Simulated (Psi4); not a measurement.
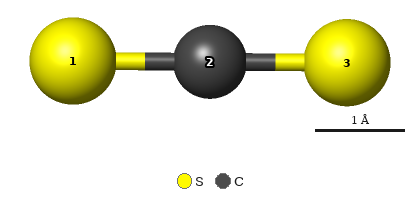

*The input geometry (ball-and-stick view, seen at a tilt; atoms are numbered from 1 in the order of the input).*

Bond lengths as drawn: C–S 1.55 Å.

Single-point calculation, with input and output: CS$_{2}$

- system: CS$_{2}$, SMILES S=C=S
- method: BP86/cc-pVDZ, RKS (Psi4 1.11)

The geometry comes from this level: PBE0-D4/def2-TZVP.

## The input (calc.inp)
```
memory 1600 MB

molecule system {
  0 1
  S      1.357000    -0.156000     0.729100
  C      0.000000     0.000000     0.000000
  S     -1.357000     0.156000    -0.729100
  units angstrom
  symmetry c1
}

set {
  basis cc-pVDZ
  puream true
  scf_type pk
  dft_radial_points 99
  dft_spherical_points 590
}

energy_value, wavefunction = energy('bp86', return_wfn=True)
print_variables()
```

Run on 1 thread of AMD EPYC (Zen 5), 16 GiB of memory available, shared host.

Command:
```bash
psi4 -n 1 calc.inp calc.out
```

## Output
```
Psi4 1.11 release

   => Loading Basis Set <=

    Name: CC-PVDZ
    Role: ORBITAL
    Keyword: BASIS

         ---------------------------------------------------------
                                   SCF
                              RKS Reference
                        1 Threads,   1525 MiB Core
         ---------------------------------------------------------

  ==> Geometry <==

    Molecular point group: c1
    Full point group: D_inf_h

    Geometry (in Angstrom), charge = 0, multiplicity = 1:

       Center              X                  Y                   Z               Mass
    ------------   -----------------  -----------------  -----------------  -----------------
         S            1.548344861457    -0.000000000000     0.000000000000    31.972071174400
         C            0.000000000000     0.000000000000     0.000000000000    12.000000000000
         S           -1.548344861457     0.000000000000     0.000000000000    31.972071174400

  Running in c1 symmetry.

  Rotational constants: A = ************  B =      0.10997  C =      0.10997 [cm^-1]
  Rotational constants: A = ************  B =   3296.71222  C =   3296.71222 [MHz]
  Nuclear repulsion =  109.366273386320273

  Charge       = 0
  Multiplicity = 1
  Electrons    = 38
  Nalpha       = 19
  Nbeta        = 19

  ==> Algorithm <==

  SCF Algorithm Type is PK.
  DIIS enabled.
  MOM disabled.
  Fractional occupation disabled.
  Guess Type is SAD.
  Energy threshold   = 1.00e-06
  Density threshold  = 1.00e-06
  Integral threshold = 1.00e-12

  ==> Primary Basis <==

  Basis Set: CC-PVDZ
    Blend: CC-PVDZ
    Number of shells: 22
    Number of basis functions: 50
    Number of Cartesian functions: 53
    Spherical Harmonics?: true
    Max angular momentum: 2

  ==> DFT Potential <==

   => LibXC <=

    Version 7.1.2

   => Composite Functional: BP86 <=

    BP86 GGA Exchange-Correlation Functional

    Deriv               =              1
    GGA                 =           TRUE
    Meta                =          FALSE

    Exchange Hybrid     =          FALSE
    MP2 Hybrid          =          FALSE

   => Exchange Functionals <=

    1.0000     XC_GGA_X_B88

   => Correlation Functionals <=

    1.0000     XC_GGA_C_P86

   => LibXC Density Thresholds  <==

    XC_GGA_C_P86:  1.00E-15
    XC_GGA_X_B88:  1.00E-15

   => Molecular Quadrature <=

    Radial Scheme          =       TREUTLER
    Pruning Scheme         =           NONE
    Nuclear Scheme         =       TREUTLER

    Blocking Scheme        =         OCTREE
    BS radius alpha        =              1
    Pruning alpha          =              1
    Radial Points          =             99
    Spherical Points       =            590
    Total Points           =         158440
    Total Blocks           =           1260
    Max Points             =            256
    Max Functions          =             50
    Weights Tolerance      =       1.00E-15

  ==> Integral Setup <==

  Using in-core PK algorithm.
   Calculation information:
      Number of atoms:                   3
      Number of AO shells:              22
      Number of primitives:            122
      Number of atomic orbitals:        53
      Number of basis functions:        50

      Integral cutoff                 1.00e-12
      Number of threads:                 1

  Performing in-core PK
  Using 1626900 doubles for integral storage.
  We computed 31943 shell quartets total.
  Whereas there are 32131 unique shell quartets.

  ==> DiskJK: Disk-Based J/K Matrices <==

    J tasked:                  Yes
    K tasked:                   No
    wK tasked:                  No
    Memory [MiB]:              920
    Schwarz Cutoff:          1E-12

  Cached 100.0% of DFT collocation blocks in 0.219 [GiB].

  Minimum eigenvalue in the overlap matrix is 3.6297906104E-03.
  Reciprocal condition number of the overlap matrix is 1.0511341554E-03.
    Using symmetric orthogonalization.

  ==> Pre-Iterations <==

  SCF Guess: Superposition of Atomic Densities via on-the-fly atomic UHF (no occupation information).

   -------------------------
    Irrep   Nso     Nmo
   -------------------------
     A         50      50
   -------------------------
    Total      50      50
   -------------------------

  ==> Iterations <==

                        Total Energy        Delta E     RMS |[F,P]|

   @RKS iter SAD:  -834.51021143353842   -8.34510e+02   0.00000e+00
   @RKS iter   1:  -834.40369830811642    1.06513e-01   1.12803e-02 DIIS/ADIIS
   @RKS iter   2:  -833.68577180448415    7.17927e-01   2.27450e-02 DIIS/ADIIS
   @RKS iter   3:  -834.57521294026765   -8.89441e-01   2.60482e-03 DIIS/ADIIS
   @RKS iter   4:  -834.58468702792413   -9.47409e-03   5.34553e-04 DIIS/ADIIS
   @RKS iter   5:  -834.58509572233640   -4.08694e-04   1.45306e-04 DIIS/ADIIS
   @RKS iter   6:  -834.58512478563819   -2.90633e-05   8.70649e-06 DIIS
   @RKS iter   7:  -834.58512487263613   -8.69979e-08   2.38271e-06 DIIS
   @RKS iter   8:  -834.58512488051372   -7.87759e-09   1.42268e-07 DIIS
  Energy and wave function converged.

  ==> Post-Iterations <==

   Electrons on quadrature grid:
      Ntotal   =   38.0000000667 ; deviation = 6.669e-08

    Orbital Energies [Eh]
    ---------------------

    Doubly Occupied:

       1A    -88.152666     2A    -88.152666     3A    -10.025017
       4A     -7.718858     5A     -7.718857     6A     -5.740644
       7A     -5.740621     8A     -5.735143     9A     -5.735143
      10A     -5.735139    11A     -5.735139    12A     -0.793516
      13A     -0.711192    14A     -0.462528    15A     -0.390519
      16A     -0.355171    17A     -0.355171    18A     -0.249964
      19A     -0.249964

    Virtual:

      20A     -0.096762    21A     -0.096762    22A      0.028182
      23A      0.121757    24A      0.282806    25A      0.367401
      26A      0.402723    27A      0.402723    28A      0.410076
      29A      0.410076    30A      0.419985    31A      0.497268
      32A      0.497268    33A      0.501977    34A      0.501977
      35A      0.515389    36A      0.515389    37A      0.526156
      38A      0.526156    39A      0.641198    40A      0.781430
      41A      0.781430    42A      0.880102    43A      0.912402
      44A      0.993643    45A      1.096760    46A      1.096760
      47A      1.233161    48A      1.532852    49A      1.532852
      50A      2.172600

    Final Occupation by Irrep:
              A
    DOCC [    19 ]
    NA   [    19 ]
    NB   [    19 ]

  @RKS Final Energy:  -834.58512488051372

   => Energetics <=

    Nuclear Repulsion Energy =            109.3662733863202732
    One-Electron Energy =               -1368.0099015918481200
    Two-Electron Energy =                 480.8994461028822798
    DFT Exchange-Correlation Energy =     -56.8409427778681291
    Empirical Dispersion Energy =           0.0000000000000000
    VV10 Nonlocal Energy =                  0.0000000000000000
    Total Energy =                       -834.5851248805137175

Computation Completed

Properties will be evaluated at   0.000000,   0.000000,   0.000000 [a0]

Properties computed using the SCF density matrix

 Multipole Moments:

 ------------------------------------------------------------------------------------
     Multipole            Electronic (a.u.)      Nuclear  (a.u.)        Total (a.u.)
 ------------------------------------------------------------------------------------

 L = 1.  Multiply by 2.5417464519 to convert [e a0] to [Debye]
 Dipole X            :         -0.0000000            0.0000000           -0.0000000
 Dipole Y            :          0.0000000            0.0000000            0.0000000
 Dipole Z            :          0.0000000            0.0000000            0.0000000
 Magnitude           :                                                    0.0000000

 ------------------------------------------------------------------------------------

	total time  =          4 seconds =       0.07 minutes

  Variable Map:
  ----------------------------------------------------------------------------
  "CURRENT ENERGY"              =>    -834.585124880514
  "CURRENT REFERENCE ENERGY"    =>    -834.585124880514
  "DD SOLVATION ENERGY"         =>       0.000000000000
  "DFT FUNCTIONAL TOTAL ENERGY" =>    -834.585124880514
  "DFT TOTAL ENERGY"            =>    -834.585124880514
  "DFT VV10 ENERGY"             =>       0.000000000000
  "DFT XC ENERGY"               =>     -56.840942777868
  "GRID ELECTRONS ALPHA"        =>      19.000000033345
  "GRID ELECTRONS BETA"         =>      19.000000033345
  "GRID ELECTRONS TOTAL"        =>      38.000000066691
  "NUCLEAR REPULSION ENERGY"    =>     109.366273386320
  "ONE-ELECTRON ENERGY"         =>   -1368.009901591848
  "PCM POLARIZATION ENERGY"     =>       0.000000000000
  "PE ENERGY"                   =>       0.000000000000
  "SCF ITERATION ENERGY"        =>    -834.585124880514
  "SCF ITERATIONS"              =>       8.000000000000
  "SCF TOTAL ENERGY"            =>    -834.585124880514
  "TWO-ELECTRON ENERGY"         =>     480.899446102882
  "XC GRID RADIAL POINTS"       =>      99.000000000000
  "XC GRID SPHERICAL POINTS"    =>     590.000000000000
  "XC GRID TOTAL POINTS"        =>  158440.000000000000

  Array Variable Map:
  ----------------------------------------------------------------------------
  "CURRENT DIPOLE"              =>      -0.000000000394 ... 0.000000000000 1 by 3
  "SCF DIPOLE"                  =>      -0.000000000394 ... 0.000000000000 1 by 3
  "SCF TOTAL ENERGIES"          =>    -834.510211433538 ... -834.585124880514 1 by 9

    Psi4 run time: 0:00:04.02
```

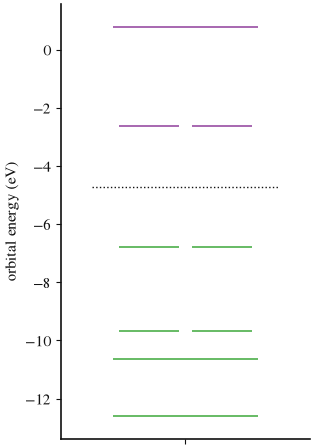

*Orbital energies near the frontier; the dotted line parts filled from empty levels, and levels within 0.02 eV of each other stand side by side.*

Highest filled −6.80 eV, lowest empty −2.63 eV, 4.17 eV apart.

## Summary

```tsv
quantity	value
outcome	converged
total energy	−834.585125 hartree
basis functions	50
HOMO	−6.80 eV
LUMO	−2.63 eV
dipole moment	0.00 D
wall time	4.8 s
peak memory	0.52 GiB
```
